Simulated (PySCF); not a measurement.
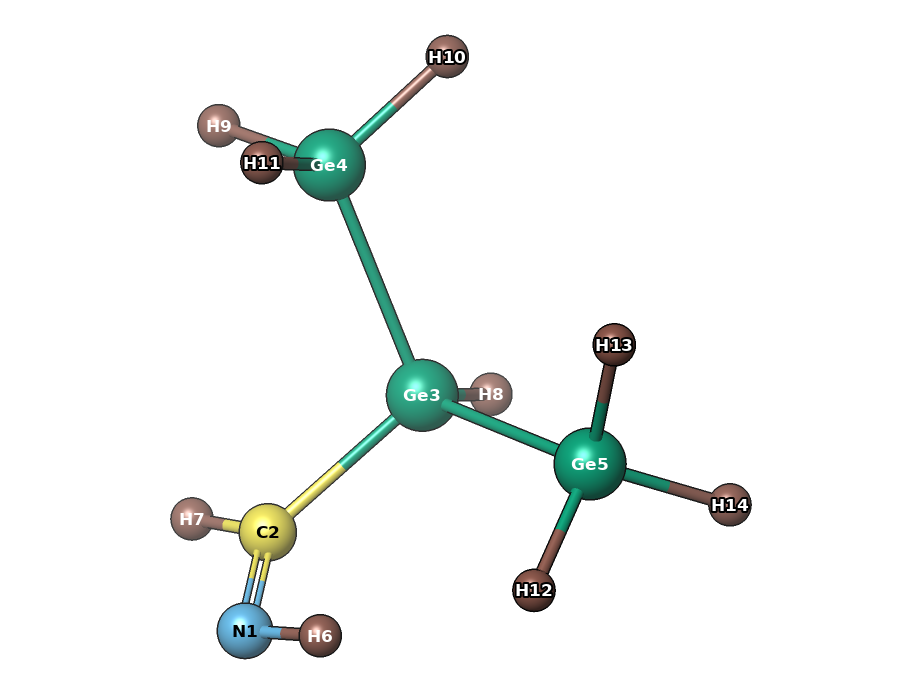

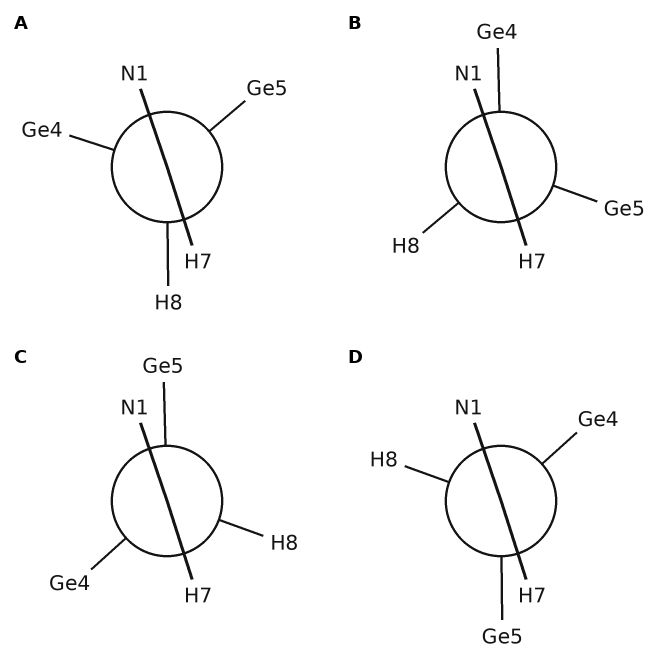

Depth is shown by fading: the farther an atom, the more it takes the colour of the background. Bonds that would overlap in a projection are set slightly apart. Computed geometry: PBE0-D3(BJ)/def2-SVP optimisation. No frequency run is at hand to confirm it as a minimum.

### Which Newman projection shows the view along C2–Ge3, with C2 in front?

C. The torsion angle N1–C2–Ge3–Ge4 is −113°, anticlinal.

Run time: the PBE0-D3(BJ)/def2-SVP geometry optimisation behind this took 8.1 min of wall time on one thread of Arm Neoverse N1. Shared host.
